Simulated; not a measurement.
**BaTiO3 (model cell, started as cubic perovskite with Ti in the octahedra): a soft mode frozen in**

Wanted: the energy along a soft mode of BaTiO3 (model cell, started as cubic perovskite with Ti in the octahedra) and the structure at the end.

Program: an electronic-structure code. Level of theory: DFT PBEsol, scalar-relativistic, plane waves, PAW; PAW set soft_1. Results are calculated unless marked as measured.

**1. The structure**

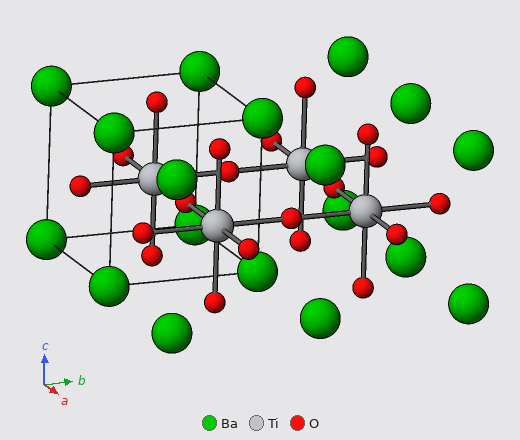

The starting structure, seen slightly off an axis (barium green, titanium light grey, oxygen red). 2×2×1 cells are drawn. Some periodic images of atoms are drawn too.

**2. The dispersion**

The cell comes from relaxations at this level that are not shown. Stability and thermal properties need the whole zone. Linear response on a 4×4×4 q mesh gives force constants as far as a supercell of that size would, and the tensors from the zone-centre run are typed in so that the long-range dipole term is interpolated apart.

File input.yaml:

```yaml
crystal:
  lattice:
    - [3.9701498195, 0.0, 0.0]
    - [0.0, 3.9701498195, 0.0]
    - [0.0, 0.0, 3.9701498195]
  atoms:
    - { symbol: Ba, position: [0.0, 0.0, 0.0] }
    - { symbol: Ti, position: [0.5, 0.5, 0.5] }
    - { symbol: O, position: [0.5, 0.5, 0.0] }
    - { symbol: O, position: [0.5, 0.0, 0.5] }
    - { symbol: O, position: [0.0, 0.5, 0.5] }
kpoints:
  mp_grid: { grid: [8, 8, 8] }
hamiltonian:
  xc: pbesol
  pseudopotentials: { kind: paw, paw: { folder: soft_1 }, xc_functional: pbe }
scf:
  occupations: { method: fixed }
output:
  eigenvalues: true
phonons:
  method: dfpt
  qmesh: [4, 4, 4]
  temperatures: { t_max: 1000, t_step: 50 }
  qpath:
    path:
      - [[0.0, 0.0, 0.0], [0.0, 0.5, 0.0], [0.5, 0.5, 0.0], [0.0, 0.0, 0.0], [0.5, 0.5, 0.5], [0.0, 0.5, 0.0]]
      - [[0.5, 0.5, 0.5], [0.5, 0.5, 0.0]]
    npoints: 10
  non_analytic_term:
    high_frequency_dielectric_tensor: [[6.7286, 0.0, 0.0], [0.0, 6.7286, 0.0], [0.0, 0.0, 6.7286]]
    born_effective_charges:
      - { species: Ba, tensor: [[2.7775, 0.0, 0.0], [0.0, 2.7775, 0.0], [0.0, 0.0, 2.7775]] }
      - { species: Ti, tensor: [[7.3419, 0.0, 0.0], [0.0, 7.3419, 0.0], [0.0, 0.0, 7.3419]] }
      - { species: O, tensor: [[-2.157, 0.0, 0.0], [0.0, -2.157, 0.0], [0.0, 0.0, -5.8054]] }
      - { species: O, tensor: [[-2.157, 0.0, 0.0], [0.0, -5.8054, 0.0], [0.0, 0.0, -2.157]] }
      - { species: O, tensor: [[-5.8054, 0.0, 0.0], [0.0, -2.157, 0.0], [0.0, 0.0, -2.157]] }
    source: "zone-centre run at this cell"
```

The run is started by

```console
$ dft run input.yaml --threads 4 --pin off --max-ram 16384MiB --backend cpu --events-out ev --progress --plain --runs-dir out
```

Numbers of over 12 decimals in the logs are rounded to 6 here.

The log of the run:

```text
Engine: dft, aarch64-unknown-linux-gnu
Pseudopotentials: kind: paw
Pseudopotential: Ba, paw, valence charge 10, recommended cutoff 420 eV (normal), soft_1/Ba.paw
Pseudopotential: Ti, paw, valence charge 12, recommended cutoff 420 eV (normal), soft_1/Ti.paw
Pseudopotential: O, paw, valence charge 6, recommended cutoff 420 eV (normal), soft_1/O.paw
Functional definition: PBEsol
  exchange = pbesol_x
  correlation = pbesol_c
Crystal: 5 atoms, lattice volume = 62.578 Å³
Basis set: ecut = 420 eV, 1237 PW (Γ), exchange–correlation on 54×54×54 points (8 copies of the dense FFT grid, shifted against one another)
Bands: 25, of which v1, the nominal top of the filled ones, is band 20 counted from 1 (19 counted from 0)
Symmetry: 48 space group operations
k-points: 35 of 512
Non-local potential: Ba, projectors of the file, l = 0: 3, l = 1: 2, l = 2: 2, l = 3: 2
Non-local potential: Ti, projectors of the file, l = 0: 3, l = 1: 2, l = 2: 3, l = 3: 1
Non-local potential: O, projectors of the file, l = 0: 2, l = 1: 2, l = 2: 1
PAW form: soft (Blöchl's): semilocal exchange-correlation on the pseudo side does not see the compensation charge
PAW frozen core: Ba, regenerated for the run's functional, and the local potential with it (the file was generated under x = pbe(κ = 0.804, μ = 0.219515), c = pbe(β = 0.066725))
PAW frozen core: Ti, regenerated for the run's functional, and the local potential with it (the file was generated under x = pbe(κ = 0.804, μ = 0.219515), c = pbe(β = 0.066725))
PAW frozen core: O, regenerated for the run's functional, and the local potential with it (the file was generated under x = pbe(κ = 0.804, μ = 0.219515), c = pbe(β = 0.066725))
PAW one-centre angular grid: Ba, 194 points (default); XC on 64 Gauss nodes
PAW one-centre angular grid: Ti, 590 points (default); XC on 64 Gauss nodes
PAW one-centre angular grid: O, 110 points (default); XC on 64 Gauss nodes
Initial density: superposition of atomic densities (chi_scale 0.1, normalization cell, long waves kept (reshape's long-wave potential 0.00 eV rms))
Initial wavefunctions: pseudopotential atomic-orbital guess
Functional: x = pbesol(κ = 0.804, μ = 0.123457), c = pbesol(β = 0.046)
SCF iter   1: F=—  HF=-10028.074330 eV  |F-HF|=—  |Δ(HF+E_count)|=         —  Δρ=5.64e-2  dr2=2.12e0  ethr=3.10e-3  ⟨swp⟩=4.6  Hψ=3362  notcnv=0  defer=80
preconditioner: auto → Resta (q_TF=auto, 2.532 Å⁻¹)  ε∞=5.9  [insulator: Δε(μ)=2.222 eV  Ē_g=11.632 eV  n_scr=18 (ndim 8)  ℏωp=25.7 eV  f_vac=0.000  ε∞_Penn≈5.9]
SCF iter   2: F=—  HF=-10027.687008 eV  |F-HF|=—  |Δ(HF+E_count)|=   3.87e-1  Δρ=2.34e-2  dr2=4.49e-1  ethr=3.10e-3  ⟨swp⟩=2.6  Hψ=1675  notcnv=0  defer=41
SCF iter   3: F=—  HF=-10027.628895 eV  |F-HF|=—  |Δ(HF+E_count)|=   5.81e-2  Δρ=8.75e-3  dr2=4.90e-2  ethr=1.12e-3  ⟨swp⟩=2.0  Hψ=1435  notcnv=0  defer=72
SCF iter   4: F=—  HF=-10027.632284 eV  |F-HF|=—  |Δ(HF+E_count)|=   3.39e-3  Δρ=9.79e-3  dr2=5.97e-2  ethr=1.23e-4  ⟨swp⟩=2.4  Hψ=1655  notcnv=0  defer=75
SCF iter   5: F=—  HF=-10027.621994 eV  |F-HF|=—  |Δ(HF+E_count)|=   1.03e-2  Δρ=1.41e-3  dr2=9.00e-4  ethr=1.23e-4  ⟨swp⟩=2.0  Hψ=1335  notcnv=0  defer=80
SCF iter   6: F=—  HF=-10027.622450 eV  |F-HF|=—  |Δ(HF+E_count)|=   4.56e-4  Δρ=1.87e-4  dr2=2.13e-5  ethr=2.25e-6  ⟨swp⟩=2.1  Hψ=1421  notcnv=0  defer=97
SCF iter   7: F=—  HF=-10027.622461 eV  |F-HF|=—  |Δ(HF+E_count)|=   1.07e-5  Δρ=6.04e-5  dr2=2.00e-6  ethr=5.31e-8  ⟨swp⟩=2.0  Hψ=1357  notcnv=0  defer=39
SCF iter   8: F=—  HF=-10027.622460 eV  |F-HF|=—  |Δ(HF+E_count)|=   2.87e-7  Δρ=9.33e-6  dr2=4.91e-8  ethr=5.01e-9  ⟨swp⟩=2.3  Hψ=1336  notcnv=0  defer=36
SCF iter   9: F=—  HF=-10027.622460 eV  |F-HF|=—  |Δ(HF+E_count)|=   2.27e-8  Δρ=1.96e-6  dr2=2.82e-9  ethr=1.23e-10  ⟨swp⟩=2.1  Hψ=1452  notcnv=0  defer=36
SCF iter  10: F=—  HF=-10027.622460 eV  |F-HF|=—  |Δ(HF+E_count)|=  3.87e-10  Δρ=4.08e-7  dr2=1.06e-10  ethr=7.05e-12  ⟨swp⟩=2.6  Hψ=1479  notcnv=0  defer=36
SCF iter  11: F=-10027.622460 eV  HF=-10027.622460 eV  |F-HF|=0.00e0  |Δ(HF+E_count)|=  3.64e-12  Δρ=6.69e-8  dr2=2.64e-12  ethr=1.00e-12  ⟨swp⟩=10.7  Hψ=5077  notcnv=0
SCF 1 converged in 11 iterations: F = -10027.622460 eV  dr2 = 2.64e-12
  greatest PAW one-centre occupation: 0.998 electrons in one spin orbital (limit 2), on the Ti atom at site 1 (counted from 0), in its partial waves of l = 0
NSCF: frozen V_eff on 35 k-points
NSCF: frozen V_eff on 125 k-points
DFPT response loops at q = (0, 0, 0) (fractional): preconditioner auto → none (the input reference at scf.mixing.eps_inf says where Resta's filter doesn't serve); β = 0.50; Broyden in place of MSR1
NSCF: frozen V_eff on 400 k-points
DFPT response loops at q = (0, 0, 0.25) (fractional): preconditioner auto → Resta (q_TF=auto, 2.532 Å⁻¹)  ε∞=5.7 (no band partly filled); β = 1.00, the filter's whole step (`scf.mixing.beta` (0.50) is not read by the response loops at its default; to damp them type it under 1.00, their step now; it binds the ground state too); Broyden in place of MSR1
NSCF: frozen V_eff on 250 k-points
DFPT response loops at q = (0, 0, -0.5) (fractional): mixed as the last ones told, above
NSCF: frozen V_eff on 640 k-points
DFPT response loops at q = (0, 0.25, 0.25) (fractional): mixed as the last ones told, above
NSCF: frozen V_eff on 400 k-points
DFPT response loops at q = (0, 0.25, -0.5) (fractional): mixed as the last ones told, above
NSCF: frozen V_eff on 250 k-points
DFPT response loops at q = (0, -0.5, -0.5) (fractional): mixed as the last ones told, above
NSCF: frozen V_eff on 1024 k-points
DFPT response loops at q = (0.25, 0.25, 0.25) (fractional): mixed as the last ones told, above
NSCF: frozen V_eff on 640 k-points
DFPT response loops at q = (0.25, 0.25, -0.5) (fractional): mixed as the last ones told, above
NSCF: frozen V_eff on 400 k-points
DFPT response loops at q = (0.25, -0.5, -0.5) (fractional): mixed as the last ones told, above
NSCF: frozen V_eff on 250 k-points
DFPT response loops at q = (-0.5, -0.5, -0.5) (fractional): mixed as the last ones told, above
SCF converged after 11 iterations
Free energy (F): -10027.622460 eV
Harris-Foulkes:  -10027.622460 eV  (|F-HF|=0.00e0)
Internal energy: -10027.622460 eV  (E = F + TS)
E sigma→0 (E₀):  -10027.622460 eV
Fermi energy:    10.471432 eV
--- Per-component energies (eV) ---
  E_band       = -131.058695
  E_kinetic    = 945.867596
  E_local      = -2139.799686  (includes V_loc(G=0)·N_el)
  E_nonlocal   = 310.760499
  E_hartree    = 821.911242
  E_xc         = -527.765352
  E_vxc        = -550.532329  (∫ρ·V_xc dr)
  E_paw        = -6595.139449  (= ΣΔE_a)
  E_vpaw       = -341.179415  (= ΣTr[D̂ρ^β])
  E_aug_tail   = 0.002221  (compensation charges beyond the density's cutoff)
  E_ewald      = -2843.856218
  E_core_change = 0.396686  (= ΣΔE_core)
  E_smearing   = -0.000000  (= −TS)
  E_closure    = -0.000000  (closes the sum)
  Σ components = -10027.622460   (vs F -10027.622460, Δ=0.00e0)
--- Band table (eV; the first three rows and the last of 35) ---
  k-point 0: bands = [... 16 lower, 9.3053, 10.4000, 10.4000, 10.4000, 12.2916, 12.2916, 12.2916, 14.6519, ... 1 higher]
  k-point 1: bands = [... 16 lower, 9.1666, 9.9915, 10.2784, 10.2784, 12.3116, 12.6274, 12.6274, 14.6536, ... 1 higher]
  k-point 2: bands = [... 16 lower, 8.8657, 9.2606, 10.0533, 10.0533, 12.3609, 13.3059, 13.3059, 14.6564, ... 1 higher]
  k-point 34: bands = [... 16 lower, 8.1407, 10.4714, 10.4714, 10.4714, 14.8521, 14.8521, 14.8521, 17.3389, ... 1 higher]
--- Phonons (Γ-DFPT): 4 representative perturbations + reference (Σ response iterations 12) ---
  ASR residual: 1.170e-4 → 0.000e0 eV/Å²; symmetrization residual: 4.756e-6 eV/Å²
  ASR residual per site (eV/Å²): 1.70e-5 9.22e-5 1.17e-4 1.17e-4 1.17e-4
  Γ frequencies (cm⁻¹): -187.83 -187.83 -187.83 0.00 0.00 0.00 172.22 172.22 172.22 280.11 280.11 280.11 466.98 466.98 466.98
--- Phonons (arbitrary-q DFPT): 10 irreducible q on the 4×4×4 mesh ---
  q = [0.0000, 0.0000, 0.0000] (star 1, of the zone-centre solve; hermiticity 1.54e-6, symmetrization 4.66e-13): -187.83 -187.83 -187.83 -0.00 -0.00 -0.00 172.22 172.22 172.22 280.11 280.11 280.11 466.98 466.98 466.98
  q = [0.0000, 0.0000, 0.2500] (star 6, 9 solved perturbations in 1560 linear systems a pass and spin channel, the states on 200 of 512 k-point pairs; hermiticity 1.71e-7, symmetrization 4.98e-14): -164.86 -164.86 83.58 83.58 116.94 181.23 181.23 227.57 303.64 303.65 303.65 453.41 453.41 482.96 664.63
  q = [0.0000, 0.0000, -0.5000] (star 3, 9 solved perturbations in 975 linear systems a pass and spin channel, the states on 125 of 512 k-point pairs; hermiticity 2.56e-7, symmetrization 2.04e-13): -149.96 -149.96 107.84 107.84 151.01 197.43 197.43 275.87 322.03 332.51 332.51 434.18 434.18 520.93 657.61
  q = [0.0000, 0.2500, 0.2500] (star 12, 9 solved perturbations in 2460 linear systems a pass and spin channel, the states on 320 of 512 k-point pairs; hermiticity 5.47e-7, symmetrization 1.82e-14): -144.32 83.30 102.25 121.28 210.14 216.97 242.66 256.29 285.11 317.67 351.79 437.60 457.15 481.50 687.98
  q = [0.0000, 0.2500, -0.5000] (star 12, 15 solved perturbations on 200 of 512 k-point pairs; hermiticity 3.58e-7, symmetrization 3.56e-14): -132.14 106.93 107.37 109.27 237.25 249.71 255.77 288.66 308.58 339.38 394.42 412.94 438.82 499.44 693.02
  q = [0.0000, -0.5000, -0.5000] (star 3, 9 solved perturbations in 975 linear systems a pass and spin channel, the states on 125 of 512 k-point pairs; hermiticity 3.88e-7, symmetrization 2.60e-14): -122.97 106.89 107.84 107.84 202.14 279.05 279.05 346.03 346.03 353.51 397.61 440.22 440.22 463.54 714.25
  q = [0.2500, 0.2500, 0.2500] (star 8, 4 solved perturbations in 1376 linear systems a pass and spin channel, the states on 512 of 512 k-point pairs; hermiticity 3.09e-7, symmetrization 2.85e-13): 102.37 102.37 109.58 210.56 210.56 242.96 247.53 247.53 288.36 364.50 364.50 442.36 442.36 472.01 710.89
  q = [0.2500, 0.2500, -0.5000] (star 12, 9 solved perturbations in 2460 linear systems a pass and spin channel, the states on 320 of 512 k-point pairs; hermiticity 2.13e-7, symmetrization 2.08e-13): 106.56 109.66 120.27 219.19 228.86 231.19 231.37 290.54 352.54 376.37 397.94 416.74 427.64 478.13 719.65
  q = [0.2500, -0.5000, -0.5000] (star 6, 9 solved perturbations in 1560 linear systems a pass and spin channel, the states on 200 of 512 k-point pairs; hermiticity 1.86e-7, symmetrization 1.42e-13): 119.88 120.01 120.01 190.63 224.41 224.41 244.08 378.38 378.38 380.58 386.82 430.45 430.45 443.04 735.55
  q = [-0.5000, -0.5000, -0.5000] (star 1, 4 solved perturbations in 350 linear systems a pass and spin channel, the states on 125 of 512 k-point pairs; hermiticity 8.51e-8, symmetrization 1.16e-13): 131.50 131.50 131.50 177.83 177.83 177.83 361.60 361.60 396.66 396.66 396.66 420.29 420.29 420.29 749.35
  sum rule: each row above includes the acoustic sum rule's correction from the zone centre's row sums; it moved no ω² by more than (1.41 cm⁻¹)²
  mesh force constants: q→R imaginary residual 2.40e-18; ASR residual 1.170e-4 → 0.000e0 eV/Å²; symmetrization residual 7.105e-15 eV/Å²
  interpolated dispersion: 63 rows × 15 modes
  density of states and harmonic sums: on the 16×16×16 q-mesh, interpolated from the force constants of a 4×4×4 supercell (with the dipole–dipole term of supplied tensors)
  largest difference from the sums on the solved wave vectors: F 5.51e-2 eV, S 7.07e-5 and C_V 2.07e-5 eV/K
  zero-point energy: 0.273456 eV/cell   skipped modes (ω ≤ 0): 121, of them read as no rigid motion or as one in doubt: 118 (6.157e-1 modes/cell left out, lowest -187.83 cm⁻¹)   left out of the sums: 4.11e-2 of the cell's modes: C_V's classical limit lies that fraction below 3 k_B per atom; for a crystal, a wire or a layer, F and S can be off by more, and a phonons.interpolated_qmesh denser along its periods is the remedy for the sampling
```

The job ended after 12 min (4 threads of Arm Neoverse V1, shared host; peak memory 2.2 GiB; 48 min of CPU time).

Reading the cycles: dr2 is the Hartree energy of the density residual (eV), the measure of convergence; HF is the Harris–Foulkes estimate of the energy, which meets the free energy F at convergence.

This step gave:

| Item | Value |
| --- | --- |
| gap on the k-mesh | 1.820 eV |
| volume per atom | 12.52 Å³ |
| sum-rule residual before enforcement | 1.17e-4 eV/Å² |
| lowest frequency on the path | -187.8 cm⁻¹ |
| point group | m-3m |
| highest frequency on the path or at a solved wavevector | 749.4 cm⁻¹ |
| highest optical mode at the zone centre (no LO-TO term) | 467.0 cm⁻¹ |
| lowest optical zone-centre mode | -187.8 cm⁻¹ |
| lowest mode on the q mesh (acoustic modes at Γ apart) | -187.8 cm⁻¹ |

Frequencies (cm⁻¹) solved at each irreducible wavevector; negative means imaginary. Frequencies by wavevector, by row:

```
q in reciprocal lattice units  star  mode 1  mode 2  mode 3  mode 4  mode 13  mode 14  mode 15
                        0 0 0     1  -187.8  -187.8  -187.8       0      467      467      467
                     0 0 0.25     6  -164.9  -164.9    83.6    83.6    453.4      483    664.6
                     0 0 -0.5     3    -150    -150   107.8   107.8    434.2    520.9    657.6
                  0 0.25 0.25    12  -144.3    83.3   102.2   121.3    457.1    481.5      688
                  0 0.25 -0.5    12  -132.1   106.9   107.4   109.3    438.8    499.4      693
                  0 -0.5 -0.5     3    -123   106.9   107.8   107.8    440.2    463.5    714.2
               0.25 0.25 0.25     8   102.4   102.4   109.6   210.6    442.4      472    710.9
               0.25 0.25 -0.5    12   106.6   109.7   120.3   219.2    427.6    478.1    719.6
               0.25 -0.5 -0.5     6   119.9     120     120   190.6    430.4      443    735.5
               -0.5 -0.5 -0.5     1   131.5   131.5   131.5   177.8    420.3    420.3    749.4
```

Interpolated from a 4×4×4 q mesh, with the LO-TO term (at Γ the limit along the path; where Γ stands inside the path, tables give the limit on arrival). Phonon branches along the path, in cm⁻¹:

```
    point  branch 1  branch 2  branch 3  branch 4  branch 12  branch 13  branch 14  branch 15
        Γ      -188      -188         0         0        450        467        467        660
        X      -150      -150       108       108        434        434        521        658
        M      -123       107       108       108        440        440        464        714
        Γ      -188      -188         0         0        450        467        467        660
        R       132       132       132       178        420        420        420        749
        X      -150      -150       108       108        434        434        521        658
jump to R       132       132       132       178        420        420        420        749
        M      -123       107       108       108        440        440        464        714
```

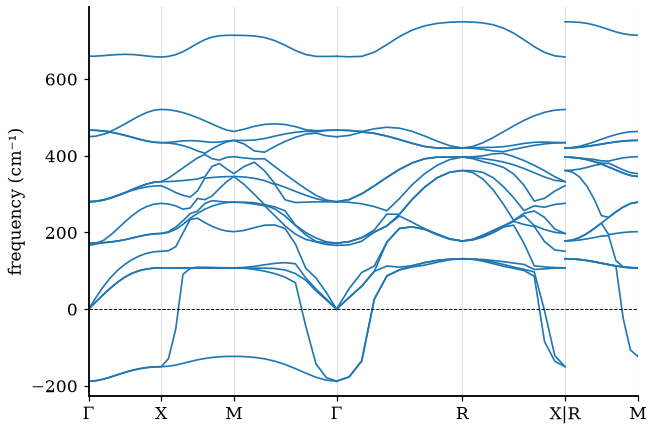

Phonon branches along the path.

Symmetry leaves 10 wavevectors to solve. The lowest mode among them, the acoustic zeros apart, lies at Γ and is imaginary, 187.8i cm⁻¹, so the energy falls along it.

**3. The mode frozen in, largest atomic shift 0 Å**

The mode followed lies at Γ with frequency 187.8i cm⁻¹ and is 3-fold degenerate, the softest among the wavevectors solved. At small amplitude the distorted cell has space group no. 160 by a symmetry search on the positions. The undistorted cell that holds it gives the zero of energy on the same k mesh.

input.yaml, the sections that differ from step 2:

```yaml
scf:
  occupations: { method: gaussian, width: 0.02 }
output:
  forces: true
  stress: true
  eigenvalues: true
# crystal, kpoints, hamiltonian: as in step 2
# phonons: removed
```

The log of the run:

```text
[...]
Crystal: 5 atoms, lattice volume = 62.578 Å³
Basis set: ecut = 420 eV, 1237 PW (Γ), exchange–correlation on 54×54×54 points (8 copies of the dense FFT grid, shifted against one another)
Bands: 25, of which v1, the nominal top of the filled ones, is band 20 counted from 1 (19 counted from 0)
Symmetry: 48 space group operations
[...]
k-points: 35 of 512
[...]
k-point 0: bands = [... 16 lower, 9.3053, 10.3999, 10.3999, 10.3999, 12.2916, 12.2916, 12.2916, 14.6518, ... 1 higher]
  k-point 1: bands = [... 16 lower, 9.1665, 9.9915, 10.2784, 10.2784, 12.3116, 12.6274, 12.6274, 14.6535, ... 1 higher]
  k-point 2: bands = [... 16 lower, 8.8657, 9.2606, 10.0533, 10.0533, 12.3608, 13.3058, 13.3058, 14.6563, ... 1 higher]
  k-point 34: bands = [... 16 lower, 8.1407, 10.4714, 10.4714, 10.4714, 14.8520, 14.8520, 14.8520, 17.3389, ... 1 higher]
[key lines of the parts left out:]
SCF converged after 8 iterations
Free energy (F): -10027.622460 eV
Fermi energy:    11.381495 eV
P = ⅓ Tr σ = 0.0036 GPa (0.036 kbar)
```

Elapsed: 1.3 s, on 4 threads; peak memory 0.39 GiB.

This step gave:

```yaml
pressure: 0.003630 GPa
energy_from_the_undistorted_cell: 0 meV/atom
```

At this level the gap is 1.82 eV on the k-mesh of the self-consistent run, which can miss the band edges.

**4. The mode frozen in, largest atomic shift 0.08 Å**

The atoms are moved along the unstable eigenvector, the largest shift by 0.08 Å, with the cell fixed.

input.yaml, the sections that differ from step 3:

```yaml
crystal:
  lattice:
    - [3.9701498195, 0.0, 0.0]
    - [0.0, 3.9701498195, 0.0]
    - [0.0, 0.0, 3.9701498195]
  atoms:
    - { symbol: Ba, position: [0.0001635357, -0.0001635357, -0.0001635357] }
    - { symbol: Ti, position: [0.5106655925, 0.4893344075, 0.4893344075] }
    - { symbol: O, position: [0.4913483074, 0.5086516926, 0.016010433] }
    - { symbol: O, position: [0.4913483074, 0.016010433, 0.5086516926] }
    - { symbol: O, position: [-0.016010433, 0.5086516926, 0.5086516926] }
# kpoints, hamiltonian, scf, output: as in step 3
```

The log of the run:

```text
[...]
Crystal: 5 atoms, lattice volume = 62.578 Å³
Basis set: ecut = 420 eV, 1237 PW (Γ), exchange–correlation on 54×54×54 points (8 copies of the dense FFT grid, shifted against one another)
Bands: 25, of which v1, the nominal top of the filled ones, is band 20 counted from 1 (19 counted from 0)
Symmetry: 6 space group operations
[...]
k-points: 65 of 512 (time reversal used)
[...]
k-point 0: bands = [... 16 lower, 9.2786, 10.0777, 10.1772, 10.1772, 12.6957, 12.6957, 12.8094, 15.0139, ... 1 higher]
  k-point 1: bands = [... 16 lower, 9.1776, 9.7694, 10.0900, 10.1198, 12.7309, 12.9711, 12.9764, 15.0135, ... 1 higher]
  k-point 2: bands = [... 16 lower, 8.9253, 9.2373, 9.8739, 9.9029, 12.7830, 13.5103, 13.5748, 15.0099, ... 1 higher]
  k-point 64: bands = [... 16 lower, 8.1557, 10.4219, 10.4219, 10.4384, 14.9342, 15.0363, 15.0363, 17.2389, ... 1 higher]
[key lines of the parts left out:]
SCF converged after 7 iterations
Free energy (F): -10027.636883 eV
Fermi energy:    11.567007 eV
P = ⅓ Tr σ = 2.1934 GPa (21.934 kbar)
```

The job ended after 3.6 s (4 threads; peak memory 0.44 GiB).

This step gave:

```
pressure                         : 2.193 GPa
gap on the k-mesh                : 2.257 eV
energy from the undistorted cell : -2.885 meV/atom
```

The energy, extrapolated to zero smearing, is -2.88 meV/atom against the undistorted cell.

The run ends at a pressure of 2.19 GPa, with forces up to 0.12 eV/Å.

[end of part 1 of 3]

[Logs are printed without paths, hosts, clocks, repeated set-up lines and the standing remarks that a program may print on its own settings, such as how far it seeks lower states.]

[Hosts, paths, dates, database ids (printed as entryN), source tags and the programs' standing remarks are cut or masked in the printed files.]
